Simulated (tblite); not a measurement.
**Geometry relaxation, with input and output: C₅H₁₂P (charge −1)**

C₅H₁₂P, charge −1, SMILES CC(C)(C)C[PH-], computed with GFN2-xTB geometry optimisation, gas phase (tblite 0.8.0).

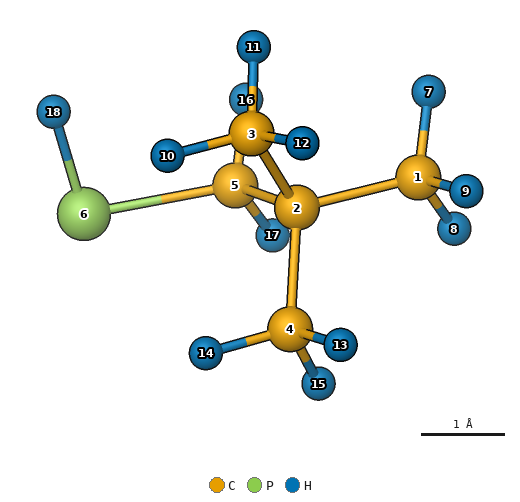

**Figure 1.** The input geometry (ball-and-stick view, seen at a tilt; atoms are numbered from 1 in the order of the input).

Input file
```
{"job": {"kind": "relax", "xc": "GFN2-xTB", "basis": "xTB"}, "charge": -1, "multiplicity": 1}
C     -0.710300    -0.666100    -1.377000
C     -0.164100    -0.010300    -0.100100
C     -0.063500    -1.112400     0.993400
C     -1.151800     1.081900     0.349900
C      1.230600     0.571500    -0.426000
P      2.164800     1.437800     0.947400
H     -0.059700    -1.459100    -1.739200
H     -0.813000     0.079300    -2.176000
H     -1.703400    -1.105000    -1.202100
H      0.223300    -0.704500     1.966000
H      0.645800    -1.886300     0.708100
H     -1.047600    -1.600100     1.135000
H     -2.163800     0.662100     0.492800
H     -0.862800     1.517100     1.315500
H     -1.217000     1.889100    -0.379100
H      1.882000    -0.222900    -0.797500
H      1.132200     1.304000    -1.245200
H      2.669600     0.230300     1.522400
```

The first line tells a small driver script what to run in tblite; the rest is the geometry in Å.

Run as:
```bash
OMP_NUM_THREADS=1 python <driver script> task.json out
```

Log
```
step      E/eV     max force
  0    -530.94798    1.081
  1    -530.99225    0.698
  2    -531.01793    0.292
  3    -531.02566    0.327
  4    -531.04700    0.201
  5    -531.05096    0.146
  6    -531.05444    0.122
  7    -531.05643    0.137
  8    -531.05933    0.120
  9    -531.06142    0.104
 10    -531.06359    0.105
 11    -531.06587    0.108
 12    -531.06853    0.129
 13    -531.07122    0.121
 14    -531.07369    0.110
 15    -531.07561    0.104
 16    -531.07683    0.072
 17    -531.07751    0.051
 18    -531.07802    0.047
 19    -531.07866    0.070
 20    -531.07946    0.083
 21    -531.08030    0.063
 22    -531.08107    0.071
 23    -531.08194    0.085
 24    -531.08320    0.099
 25    -531.08485    0.113
 26    -531.08630    0.099
 27    -531.08722    0.072
 28    -531.08770    0.061
 29    -531.08801    0.044
 30    -531.08828    0.041
 31    -531.08848    0.041
 32    -531.08866    0.033
 33    -531.08881    0.028
 34    -531.08892    0.025
 35    -531.08899    0.026
 36    -531.08904    0.027
 37    -531.08912    0.025
 38    -531.08923    0.028
 39    -531.08934    0.025
 40    -531.08942    0.022
 41    -531.08948    0.020
 42    -531.08952    0.016
 43    -531.08956    0.018
 44    -531.08962    0.016
 45    -531.08967    0.015
 46    -531.08971    0.016
 47    -531.08974    0.015
 48    -531.08977    0.012
 49    -531.08979    0.011
 50    -531.08981    0.009
```

Trajectory as extended XYZ (Å, eV, eV/Å), 12 of the 51 frames kept, from step=0 to step=50
```
18
Properties=species:S:1:pos:R:3:forces:R:3 step=0 energy=-530.94798
C    -0.7103   -0.6661   -1.3770   -0.3810   0.1280  -0.1710
C    -0.1641   -0.0103   -0.1001    0.0740  -0.3110   0.3900
C    -0.0635   -1.1124    0.9934   -0.6220   0.2320  -0.0720
C    -1.1518    1.0819    0.3499   -0.1880  -0.2080   0.4030
C     1.2306    0.5715   -0.4260   -0.1650   0.0570   0.0940
P     2.1648    1.4378    0.9474    0.3240  -0.7920   0.4630
H    -0.0597   -1.4591   -1.7392    0.1060   0.0180   0.0620
H    -0.8130    0.0793   -2.1760    0.0500  -0.1460   0.1730
H    -1.7034   -1.1050   -1.2021    0.1860   0.1030   0.0060
H     0.2233   -0.7045    1.9660    0.1520   0.1270  -0.3660
H     0.6458   -1.8863    0.7081    0.0850   0.1250  -0.0430
H    -1.0476   -1.6001    1.1350    0.2850   0.2040  -0.1390
H    -2.1638    0.6621    0.4928    0.3060   0.0260  -0.1550
H    -0.8628    1.5171    1.3155    0.2400  -0.1520  -0.3850
H    -1.2170    1.8891   -0.3791    0.1100  -0.1040  -0.0060
H     1.8820   -0.2229   -0.7975   -0.0530  -0.1190  -0.0470
H     1.1322    1.3040   -1.2452   -0.0700  -0.0680   0.2370
H     2.6696    0.2303    1.5224   -0.4400   0.8810  -0.4450
18
Properties=species:S:1:pos:R:3:forces:R:3 step=5 energy=-531.05096
C    -0.7171   -0.6632   -1.3741   -0.0850  -0.0060  -0.1180
C    -0.1717   -0.0234   -0.0938    0.0400  -0.0650   0.0420
C    -0.0825   -1.1034    0.9825   -0.0630  -0.0110   0.0280
C    -1.1454    1.0621    0.3568   -0.0430   0.0390   0.0640
C     1.2198    0.5552   -0.3981   -0.0210   0.0680  -0.0820
P     2.1605    1.4217    0.9663   -0.1040   0.0100   0.0210
H    -0.0520   -1.4486   -1.7261    0.0370  -0.0530  -0.0070
H    -0.8091    0.0791   -2.1662    0.0010   0.0160   0.0030
H    -1.7035   -1.1000   -1.1985    0.0310   0.0070  -0.0100
H     0.2457   -0.6692    1.9213    0.0030   0.1110   0.0140
H     0.6453   -1.8578    0.6998    0.0590  -0.1060  -0.0780
H    -1.0532   -1.5872    1.1230    0.0390   0.0350   0.0550
H    -2.1510    0.6492    0.4824    0.0690   0.0090   0.0780
H    -0.8114    1.5028    1.2930    0.0790  -0.0740  -0.0140
H    -1.1957    1.8611   -0.3769    0.0310   0.0500  -0.1250
H     1.8607   -0.2368   -0.8008   -0.0160  -0.0440   0.0390
H     1.1168    1.2998   -1.1959   -0.0560   0.0640   0.0200
H     2.6352    0.2648    1.4937   -0.0010  -0.0510   0.0710
18
Properties=species:S:1:pos:R:3:forces:R:3 step=9 energy=-531.06142
C    -0.7199   -0.6662   -1.3835    0.0380  -0.0100   0.0400
C    -0.1750   -0.0311   -0.0977   -0.0110   0.0230  -0.0620
C    -0.0803   -1.1055    0.9826    0.0380   0.0380  -0.0430
C    -1.1397    1.0633    0.3551    0.0550  -0.0410  -0.0390
C     1.2118    0.5558   -0.4006   -0.0130  -0.0090   0.0240
P     2.1361    1.4190    0.9774   -0.0430  -0.0350   0.0560
H    -0.0480   -1.4532   -1.7260   -0.0470   0.0150  -0.0470
H    -0.8086    0.0844   -2.1679    0.0040  -0.0420  -0.0190
H    -1.7041   -1.1007   -1.2019   -0.0140  -0.0220  -0.0520
H     0.2519   -0.6414    1.9089    0.0330  -0.0590  -0.0420
H     0.6469   -1.8647    0.6882   -0.0690   0.0310   0.0710
H    -1.0521   -1.5804    1.1355    0.0350  -0.0080   0.0650
H    -2.1400    0.6487    0.4993   -0.0080   0.0620   0.0480
H    -0.7797    1.4887    1.2881    0.0310   0.0420  -0.0430
H    -1.1846    1.8563   -0.3928   -0.0190  -0.0450   0.0730
H     1.8510   -0.2435   -0.7947    0.0100   0.0850  -0.0310
H     1.1006    1.3141   -1.1841    0.0090  -0.0270  -0.0320
H     2.6248    0.2628    1.5024   -0.0300   0.0020   0.0330
18
Properties=species:S:1:pos:R:3:forces:R:3 step=14 energy=-531.07369
C    -0.7224   -0.6755   -1.3974   -0.0160  -0.0130  -0.0360
C    -0.1802   -0.0414   -0.1142   -0.0290  -0.0250   0.0460
C    -0.0758   -1.1000    0.9760    0.0040  -0.0790   0.0770
C    -1.1250    1.0572    0.3522   -0.0460   0.0600   0.0260
C     1.2002    0.5614   -0.4014    0.0210  -0.0260   0.0060
P     2.0841    1.4073    1.0161    0.0210   0.0140   0.0150
H    -0.0560   -1.4611   -1.7485    0.0230  -0.0330  -0.0110
H    -0.8066    0.0745   -2.1811   -0.0130   0.0190  -0.0490
H    -1.7083   -1.1102   -1.2275   -0.0260  -0.0100   0.0030
H     0.2802   -0.6238    1.8844    0.0760   0.0210   0.0340
H     0.6341   -1.8741    0.6947    0.0600  -0.0470  -0.0430
H    -1.0383   -1.5712    1.1774   -0.0890   0.0200  -0.0210
H    -2.1274    0.6724    0.5435   -0.0340  -0.0320   0.0150
H    -0.7222    1.4893    1.2637    0.0400   0.0520   0.0100
H    -1.1815    1.8437   -0.3962   -0.0510   0.0490  -0.0470
H     1.8517   -0.2202   -0.8022    0.0830  -0.0020  -0.0260
H     1.0863    1.3232   -1.1816    0.0330   0.0240   0.0290
H     2.5983    0.2550    1.5305   -0.0580   0.0090  -0.0290
18
Properties=species:S:1:pos:R:3:forces:R:3 step=18 energy=-531.07802
C    -0.7247   -0.6796   -1.4039    0.0010   0.0070   0.0160
C    -0.1835   -0.0467   -0.1148    0.0250   0.0090  -0.0120
C    -0.0741   -1.1057    0.9808   -0.0030   0.0260  -0.0350
C    -1.1250    1.0607    0.3536    0.0150  -0.0170  -0.0130
C     1.1999    0.5594   -0.3998    0.0060   0.0060  -0.0010
P     2.0709    1.4063    1.0277    0.0040   0.0030  -0.0360
H    -0.0575   -1.4663   -1.7568   -0.0090   0.0100   0.0240
H    -0.8078    0.0711   -2.1903   -0.0030  -0.0170   0.0250
H    -1.7123   -1.1145   -1.2363    0.0140   0.0070   0.0000
H     0.3000   -0.6208    1.8802    0.0010  -0.0370  -0.0130
H     0.6347   -1.8819    0.6929   -0.0390  -0.0090  -0.0170
H    -1.0437   -1.5652    1.1880    0.0320   0.0230   0.0030
H    -2.1271    0.6772    0.5598    0.0380   0.0020   0.0240
H    -0.7013    1.4993    1.2549   -0.0220   0.0160  -0.0290
H    -1.1904    1.8442   -0.4004   -0.0390  -0.0240  -0.0090
H     1.8639   -0.2107   -0.8078    0.0010  -0.0020   0.0300
H     1.0881    1.3272   -1.1751    0.0020   0.0130   0.0350
H     2.5812    0.2521    1.5357   -0.0240  -0.0170   0.0070
18
Properties=species:S:1:pos:R:3:forces:R:3 step=23 energy=-531.08194
C    -0.7254   -0.6826   -1.4056    0.0300   0.0010   0.0100
C    -0.1802   -0.0474   -0.1198   -0.0250   0.0230   0.0040
C    -0.0704   -1.1051    0.9742    0.0190  -0.0280   0.0180
C    -1.1197    1.0612    0.3492   -0.0140   0.0120  -0.0060
C     1.2026    0.5611   -0.3978   -0.0060   0.0210   0.0090
P     2.0621    1.4056    1.0319    0.0590  -0.0100   0.0600
H    -0.0600   -1.4709   -1.7553    0.0180  -0.0080   0.0010
H    -0.8098    0.0643   -2.1928    0.0140   0.0310  -0.0230
H    -1.7131   -1.1170   -1.2421   -0.0070   0.0030   0.0500
H     0.3263   -0.6308    1.8685    0.0160   0.0090   0.0000
H     0.6167   -1.8974    0.6779   -0.0160  -0.0020  -0.0360
H    -1.0410   -1.5468    1.2020   -0.0530  -0.0080  -0.0040
H    -2.1107    0.6775    0.5931   -0.0310  -0.0560   0.0160
H    -0.6808    1.5205    1.2313    0.0310   0.0300   0.0030
H    -1.2194    1.8314   -0.4149    0.0020  -0.0340  -0.0260
H     1.8772   -0.2018   -0.8014   -0.0420   0.0060  -0.0250
H     1.0901    1.3418   -1.1565    0.0050  -0.0010  -0.0850
H     2.5468    0.2429    1.5466    0.0010   0.0140   0.0340
18
Properties=species:S:1:pos:R:3:forces:R:3 step=27 energy=-531.08722
C    -0.7213   -0.6826   -1.4041    0.0330   0.0280   0.0290
C    -0.1754   -0.0399   -0.1207   -0.0040  -0.0080   0.0100
C    -0.0692   -1.1068    0.9659    0.0120  -0.0170   0.0130
C    -1.1217    1.0624    0.3473    0.0120  -0.0130  -0.0180
C     1.2079    0.5761   -0.3936   -0.0280  -0.0370  -0.0060
P     2.0762    1.4072    1.0449   -0.0350  -0.0480  -0.0400
H    -0.0569   -1.4764   -1.7472   -0.0120   0.0350  -0.0030
H    -0.8067    0.0611   -2.1957    0.0090  -0.0160  -0.0090
H    -1.7097   -1.1149   -1.2284    0.0430   0.0290   0.0040
H     0.3622   -0.6521    1.8538    0.0060   0.0130   0.0100
H     0.5833   -1.9180    0.6441    0.0120   0.0010  -0.0130
H    -1.0473   -1.5227    1.2131   -0.0300   0.0100  -0.0060
H    -2.0930    0.6580    0.6376    0.0010   0.0160   0.0160
H    -0.6573    1.5607    1.1959   -0.0120   0.0010  -0.0010
H    -1.2630    1.8000   -0.4421   -0.0270  -0.0110   0.0030
H     1.8780   -0.1900   -0.7988   -0.0110   0.0120  -0.0250
H     1.0983    1.3552   -1.1571    0.0060  -0.0180   0.0040
H     2.5066    0.2292    1.5735    0.0250   0.0230   0.0340
18
Properties=species:S:1:pos:R:3:forces:R:3 step=32 energy=-531.08866
C    -0.7172   -0.6792   -1.4027    0.0040  -0.0090  -0.0060
C    -0.1745   -0.0401   -0.1191   -0.0100   0.0090  -0.0150
C    -0.0692   -1.1083    0.9657    0.0140  -0.0020  -0.0040
C    -1.1220    1.0614    0.3470    0.0000   0.0080  -0.0090
C     1.2067    0.5734   -0.3942    0.0140  -0.0150   0.0000
P     2.0726    1.4019    1.0428    0.0190   0.0050   0.0220
H    -0.0550   -1.4727   -1.7468    0.0170  -0.0050  -0.0030
H    -0.8030    0.0598   -2.1977    0.0080   0.0260  -0.0030
H    -1.7037   -1.1096   -1.2244   -0.0250  -0.0070  -0.0080
H     0.3705   -0.6553    1.8511   -0.0090  -0.0060   0.0020
H     0.5776   -1.9215    0.6362   -0.0060   0.0020   0.0130
H    -1.0509   -1.5154    1.2148   -0.0020  -0.0050   0.0060
H    -2.0887    0.6569    0.6510   -0.0070  -0.0050   0.0160
H    -0.6533    1.5696    1.1870    0.0000   0.0100   0.0050
H    -1.2772    1.7902   -0.4479   -0.0100  -0.0050   0.0030
H     1.8763   -0.1889   -0.8055    0.0020  -0.0290  -0.0150
H     1.0991    1.3541   -1.1557   -0.0130   0.0070  -0.0010
H     2.5032    0.2300    1.5867    0.0040   0.0220  -0.0030
18
Properties=species:S:1:pos:R:3:forces:R:3 step=36 energy=-531.08904
C    -0.7163   -0.6786   -1.4037   -0.0040   0.0060  -0.0010
C    -0.1744   -0.0395   -0.1196    0.0030  -0.0070   0.0100
C    -0.0693   -1.1084    0.9650   -0.0120  -0.0010   0.0050
C    -1.1228    1.0617    0.3468   -0.0010  -0.0040   0.0080
C     1.2089    0.5708   -0.3948   -0.0070   0.0080   0.0040
P     2.0746    1.4019    1.0429    0.0020   0.0070  -0.0170
H    -0.0518   -1.4714   -1.7468   -0.0090   0.0050  -0.0030
H    -0.8002    0.0628   -2.1978    0.0030  -0.0020   0.0080
H    -1.7041   -1.1082   -1.2251    0.0090  -0.0010  -0.0250
H     0.3717   -0.6582    1.8510   -0.0040   0.0070   0.0000
H     0.5747   -1.9232    0.6353    0.0030  -0.0050   0.0040
H    -1.0516   -1.5135    1.2159    0.0000  -0.0060   0.0010
H    -2.0872    0.6558    0.6584    0.0090  -0.0060   0.0040
H    -0.6532    1.5750    1.1836    0.0070   0.0030  -0.0090
H    -1.2854    1.7863   -0.4501   -0.0050   0.0010  -0.0010
H     1.8757   -0.1934   -0.8101   -0.0120   0.0060   0.0100
H     1.0981    1.3537   -1.1543    0.0090  -0.0060   0.0020
H     2.5038    0.2329    1.5916    0.0080  -0.0020   0.0010
18
Properties=species:S:1:pos:R:3:forces:R:3 step=41 energy=-531.08948
C    -0.7152   -0.6766   -1.4055    0.0050  -0.0010  -0.0030
C    -0.1758   -0.0411   -0.1183   -0.0080   0.0020  -0.0050
C    -0.0716   -1.1100    0.9665    0.0050   0.0010   0.0010
C    -1.1233    1.0610    0.3480    0.0000  -0.0010  -0.0010
C     1.2080    0.5687   -0.3933   -0.0050  -0.0050  -0.0020
P     2.0779    1.4035    1.0389    0.0020  -0.0040  -0.0010
H    -0.0505   -1.4685   -1.7493    0.0070   0.0010  -0.0060
H    -0.7950    0.0683   -2.1961    0.0050   0.0070  -0.0090
H    -1.7038   -1.1079   -1.2378   -0.0050   0.0060   0.0090
H     0.3705   -0.6572    1.8506   -0.0060  -0.0020   0.0060
H     0.5722   -1.9259    0.6382   -0.0020   0.0070   0.0030
H    -1.0534   -1.5151    1.2190   -0.0030   0.0000  -0.0010
H    -2.0826    0.6525    0.6704   -0.0040   0.0050   0.0090
H    -0.6475    1.5818    1.1766    0.0040  -0.0020   0.0020
H    -1.2956    1.7809   -0.4517   -0.0020  -0.0140   0.0020
H     1.8705   -0.1974   -0.8110    0.0130   0.0010   0.0150
H     1.0989    1.3515   -1.1527   -0.0050  -0.0010  -0.0080
H     2.5078    0.2381    1.5960   -0.0030   0.0010  -0.0120
18
Properties=species:S:1:pos:R:3:forces:R:3 step=45 energy=-531.08967
C    -0.7143   -0.6757   -1.4076   -0.0010   0.0050   0.0030
C    -0.1772   -0.0418   -0.1184    0.0140  -0.0040   0.0030
C    -0.0728   -1.1102    0.9670   -0.0060  -0.0020  -0.0020
C    -1.1239    1.0600    0.3493    0.0020  -0.0060  -0.0010
C     1.2069    0.5679   -0.3932    0.0110   0.0060   0.0020
P     2.0793    1.4041    1.0366   -0.0080   0.0100   0.0080
H    -0.0485   -1.4670   -1.7519   -0.0070   0.0060   0.0030
H    -0.7913    0.0713   -2.1973    0.0000  -0.0080   0.0050
H    -1.7040   -1.1059   -1.2412    0.0080   0.0050  -0.0020
H     0.3698   -0.6584    1.8515   -0.0050   0.0040   0.0000
H     0.5698   -1.9265    0.6389    0.0080  -0.0040  -0.0020
H    -1.0546   -1.5147    1.2205   -0.0050   0.0000  -0.0040
H    -2.0804    0.6522    0.6803   -0.0030  -0.0010   0.0090
H    -0.6429    1.5855    1.1719    0.0020  -0.0010   0.0010
H    -1.3028    1.7742   -0.4533   -0.0050   0.0090  -0.0080
H     1.8724   -0.1977   -0.8067   -0.0020  -0.0040  -0.0010
H     1.0984    1.3500   -1.1538   -0.0030  -0.0110  -0.0050
H     2.5072    0.2391    1.5956   -0.0010  -0.0040  -0.0090
18
Properties=species:S:1:pos:R:3:forces:R:3 step=50 energy=-531.08981
C    -0.7132   -0.6739   -1.4078    0.0010  -0.0030  -0.0010
C    -0.1766   -0.0422   -0.1175   -0.0070   0.0020  -0.0060
C    -0.0741   -1.1109    0.9675    0.0060   0.0000  -0.0010
C    -1.1242    1.0592    0.3501    0.0050   0.0030  -0.0020
C     1.2077    0.5673   -0.3925   -0.0070  -0.0050  -0.0020
P     2.0785    1.4064    1.0362   -0.0060  -0.0050   0.0030
H    -0.0481   -1.4650   -1.7531    0.0020  -0.0050   0.0040
H    -0.7887    0.0733   -2.1968    0.0000   0.0060  -0.0010
H    -1.7031   -1.1032   -1.2437   -0.0040  -0.0010   0.0050
H     0.3648   -0.6574    1.8529   -0.0010  -0.0010   0.0040
H     0.5716   -1.9259    0.6414   -0.0010   0.0000   0.0020
H    -1.0562   -1.5165    1.2184   -0.0010  -0.0030  -0.0070
H    -2.0799    0.6518    0.6855    0.0070  -0.0030  -0.0010
H    -0.6411    1.5854    1.1710    0.0010   0.0080   0.0010
H    -1.3060    1.7723   -0.4534   -0.0020  -0.0010   0.0070
H     1.8726   -0.2002   -0.8037    0.0010   0.0010   0.0030
H     1.0975    1.3452   -1.1568    0.0060   0.0030  -0.0030
H     2.5098    0.2405    1.5908    0.0010   0.0050  -0.0010
```

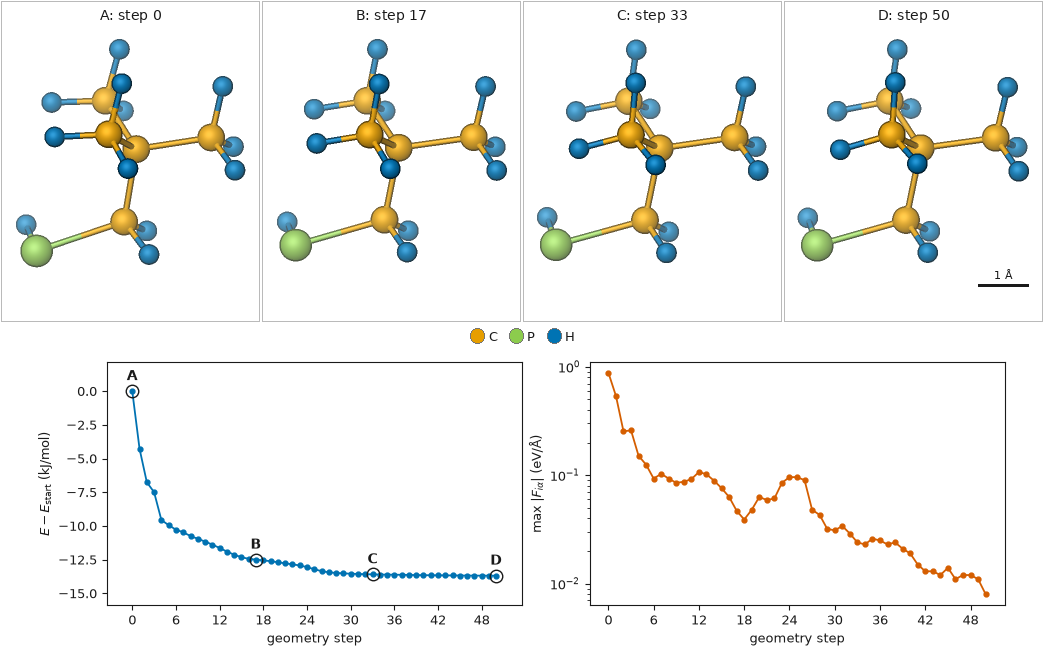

**Figure 2.** Frames of the relaxation (ball-and-stick view, seen at a tilt) above the curves, on which the letters mark them (steps are counted from 0).

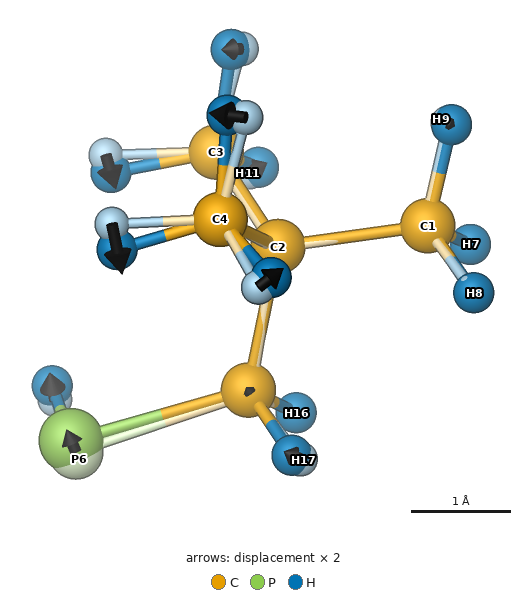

**Figure 3.** Start (faint) and end (solid) with the displacements as black arrows, magnified 2 times (ball-and-stick view, seen at a tilt). The two geometries are laid on each other by the best rigid fit. The largest move after the best rigid fit is that of H14, 0.27 Å. By element the largest moves are H 0.27 Å, P 0.13 Å, C 0.04 Å. Distances before and after: P6–H18 1.430 → 1.361 Å, C2–C3 1.556 → 1.526 Å, C3–H12 1.107 → 1.092 Å, C2–C5 1.546 → 1.537 Å. Among the angles that change: C2–C4–H14 111.7° → 107.7°, H13–C4–H14 106.1° → 109.7°, H10–C3–H12 106.5° → 109.3°. Over 50 geometry steps the energy falls by 13.7 kJ/mol. Largest force component: 0.88 eV/Å at the start, 0.008 eV/Å at the end. (Atoms are counted from 1 in the order of the input.)

Key numbers

- outcome: converged
- total energy: −531.0898 eV
- hardware: 1 CPU thread, shared host
- peak memory: 0.18 GiB

Run time: the GFN2-xTB geometry optimisation behind this (18 atoms in its input) needed 0.21 s (wall time) on one thread of Intel Xeon 6975P-C. The machine was shared, so the time is rough.
